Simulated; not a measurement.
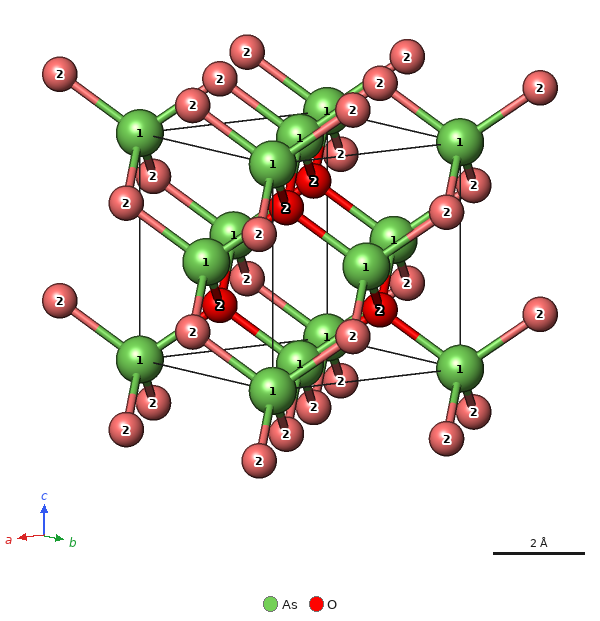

Figure 1. The structure as given in the input (ball-and-stick view of the cell 4 times as large as that of the calculation, set on its symmetry axes, seen at an oblique angle; neighbours outside the cell are drawn fainter; atoms are numbered from 1 in the order of the input). An atom can appear more than once, as a periodic image. Near neighbours in the periodic cell (some may lie outside the picture): As has 4 O at 2.19 Å; O has 4 As at 2.19 Å.

**AsO: single-point calculation**

The run: single-point calculation of AsO (F-43m, 2 atoms in the cell). Method and program: DFT PBE, scalar-relativistic, plane waves, PAW, no spin polarisation.

The structure was made by a generator, so it may or may not be a known phase. Figures and captions count atoms from 1; the log counts them from 0 in places.

**Input file**
```yaml
crystal:
  lattice:
    - [0.0, 2.52566589, 2.52566589]
    - [2.52566589, 0.0, 2.52566589]
    - [2.52566589, 2.52566589, 0.0]
  atoms:
    - { symbol: As, position: [0.0, 0.0, 0.0] }
    - { symbol: O, position: [0.25, 0.25, 0.25] }
basis:
  ecutwfc: 420
kpoints:
  mp_grid: { grid: [6, 6, 6] }
hamiltonian:
  xc: pbe
scf:
  occupations: { method: gaussian, width: 0.1 }
  lower_state_search: "off"
output:
  forces: true
  stress: true
  eigenvalues: true
```

Launched with:
```bash
dft run input.yaml --threads 1 --pin off --max-ram 2560MiB --backend cpu --events-out ev --progress --plain --runs-dir out
```

**Output**
```
Engine: dft, x86_64-unknown-linux-gnu
Pseudopotentials: kind: paw
Pseudopotential: As, paw, valence charge 15, recommended cutoff 420 eV (normal), As.paw
Pseudopotential: O, paw, valence charge 6, recommended cutoff 420 eV (normal), O.paw
Functional definition: PBE
  parameter kappa = 0.804
  parameter beta = 0.06672455060314922
  exchange = pbe_x(kappa = kappa, mu = beta*pi^2/3)
  correlation = pbe_c(beta = beta)
Crystal: 2 atoms, lattice volume = 32.222 Å³
Basis set: ecut = 420 eV, 609 PW (Γ), exchange–correlation on 48×48×48 points (8 copies of the dense FFT grid, shifted against one another)
Bands: 15, of which v1, the nominal top of the filled ones, is band 11 counted from 1 (10 counted from 0)
Symmetry: 24 space group operations
Space group: F-43m (ITA 216), of the structure as read, at distance tolerance 3.2e-5 Å
k-points: 16 of 216 (time reversal used)
Non-local potential: As, projectors of the file, l = 0: 2, l = 1: 2, l = 2: 3, l = 3: 1
Non-local potential: O, projectors of the file, l = 0: 2, l = 1: 2, l = 2: 1
PAW form: soft (Blöchl's): semilocal exchange-correlation on the pseudo side does not see the compensation charge
PAW one-centre angular grid: As, 590 points (default); XC on 64 Gauss nodes
PAW one-centre angular grid: O, 110 points (default); XC on 64 Gauss nodes
Initial density: superposition of atomic densities (neutral atoms: chi_scale 0, normalization atom), corrected by the library's trained network
Initial wavefunctions: pseudopotential atomic-orbital guess
Functional: x = pbe(κ = 0.804, μ = 0.2195149727645171), c = pbe(β = 0.06672455060314922)
SCF iter   1: F=—  HF=-5421.040188 eV  |F-HF|=—  |Δ(HF+E_count)|=         —  Δρ=8.76e-3  dr2=3.02e-2  ethr=1.77e-3  ⟨swp⟩=5.1  Hψ=1306  notcnv=0
preconditioner: auto → none  [insulator: Δε(μ)=0.220 eV  Ē_g=13.578 eV  σ=0.100 eV  W_gap=0.74  n_scr=14 (ndim 8)  ℏωp=21.7 eV  f_vac=0.031  D(μ)=0.55/eV (n_scr^D=0)  ε∞_Penn≈3.6]
SCF iter   2: F=—  HF=-5421.044653 eV  |F-HF|=—  |Δ(HF+E_count)|=   4.46e-3  Δρ=1.33e-2  dr2=5.01e-2  ethr=1.44e-4  ⟨swp⟩=2.0  Hψ=518  notcnv=0  defer=5
SCF iter   3: F=—  HF=-5421.034756 eV  |F-HF|=—  |Δ(HF+E_count)|=   9.90e-3  Δρ=1.12e-3  dr2=1.86e-4  ethr=1.44e-4  ⟨swp⟩=2.0  Hψ=327  notcnv=0  defer=5
SCF iter   4: F=—  HF=-5421.034923 eV  |F-HF|=—  |Δ(HF+E_count)|=   1.68e-4  Δρ=1.01e-4  dr2=1.78e-6  ethr=8.85e-7  ⟨swp⟩=2.1  Hψ=317  notcnv=0  defer=5
SCF iter   5: F=—  HF=-5421.034928 eV  |F-HF|=—  |Δ(HF+E_count)|=   5.20e-6  Δρ=2.25e-5  dr2=9.84e-8  ethr=8.45e-9  ⟨swp⟩=2.0  Hψ=403  notcnv=0  defer=5
SCF iter   6: F=-5421.034929 eV  HF=-5421.034929 eV  |F-HF|=7.58e-9  |Δ(HF+E_count)|=   1.80e-7  Δρ=6.08e-6  dr2=7.30e-9  ethr=4.69e-10  ⟨swp⟩=3.1  Hψ=974  notcnv=0
SCF 1 converged in 6 iterations: F = -5421.034929 eV  dr2 = 7.30e-9
  greatest PAW one-centre occupation: 1.000 electrons in one spin orbital (limit 2), on the As atom at site 0 (counted from 0), in its partial waves of l = 2
SCF converged after 6 iterations
Free energy (F): -5421.034929 eV
Harris-Foulkes:  -5421.034929 eV  (|F-HF|=7.58e-9)
Internal energy: -5421.032103 eV  (E = F + TS)
E sigma→0 (E₀):  -5421.033516 eV
Entropy (-TS):   -0.002826 eV (-1.413 meV/atom)
Fermi energy:    9.386104 eV
--- Per-component energies (eV) ---
  E_band       = -275.177224
  E_kinetic    = 273.320309
  E_local      = -2081.122834  (includes V_loc(G=0)·N_el)
  E_nonlocal   = -623.295764
  E_hartree    = 1063.389345
  E_xc         = -151.965004
  E_vxc        = -171.776648  (∫ρ·V_xc dr)
  E_paw        = -1989.994382  (= ΣΔE_a)
  E_vpaw       = 200.917128  (= ΣTr[D̂ρ^β])
  E_aug_tail   = 0.002286  (compensation charges beyond the density's cutoff)
  E_ewald      = -1911.366060
  E_smearing   = -0.002826  (= −TS)
  E_closure    = 0.000000  (closes the sum)
  Σ components = -5421.034929   (vs F -5421.034929, Δ=0.00e0)
--- Forces (eV/Å), atoms counted from 1 ---
  atom   1  As    -0.00000000     0.00000000     0.00000000
  atom   2  O      0.00000000    -0.00000000    -0.00000000
  max |Σ_I F_I| component: 5.92e-16 eV/Å
--- Stress (GPa, compression-positive) ---
        2.439573      -0.000000       0.000000
        0.000000       2.439573       0.000000
       -0.000000       0.000000       2.439573
  P = ⅓ Tr σ = 2.4396 GPa (24.396 kbar)
--- Band table (eV; the first three rows and the last of 16) ---
  k-point 0: bands = ["-28.1560", "-28.1560", "-28.1560", "-28.1534", "-28.1534", "-11.4921", "-0.3125", "4.1976", "4.1976", "4.1976", "10.5575", "10.5575", "10.5575", "16.2066", "21.5895"]
  k-point 1: bands = ["-28.1563", "-28.1554", "-28.1554", "-28.1532", "-28.1532", "-11.3184", "-0.9191", "4.0311", "4.0311", "4.4384", "9.9697", "10.7885", "10.7885", "17.5423", "20.0277"]
  k-point 2: bands = ["-28.1567", "-28.1554", "-28.1554", "-28.1513", "-28.1513", "-10.9315", "-1.9972", "3.7385", "3.7385", "4.4546", "9.9317", "11.1084", "11.1084", "17.8793", "19.7829"]
  k-point 15: bands = ["-28.1589", "-28.1550", "-28.1517", "-28.1517", "-28.1491", "-10.4454", "-2.6398", "2.2887", "2.3200", "7.1588", "8.3089", "10.9946", "12.6047", "15.4534", "19.8636"]
```

**Summary**

- outcome: converged
- space group (tolerance 0.01 Å): F-43m (216)
- electrons treated: 21
- free energy: −5421.0349 eV
- Fermi energy: 9.386 eV
- gap on the k-point mesh: none (metallic)
- pressure: 2.44 GPa
- largest force (length of the vector): under 0.001 eV/Å
- hardware: 1 thread of Intel Xeon @ 2.70GHz, 189 GiB of memory available, shared host
- wall time: 1 s
- peak memory: 0.3 GiB

The cell holds an odd number of electrons but the run has no spin polarisation, so a band is left half filled.
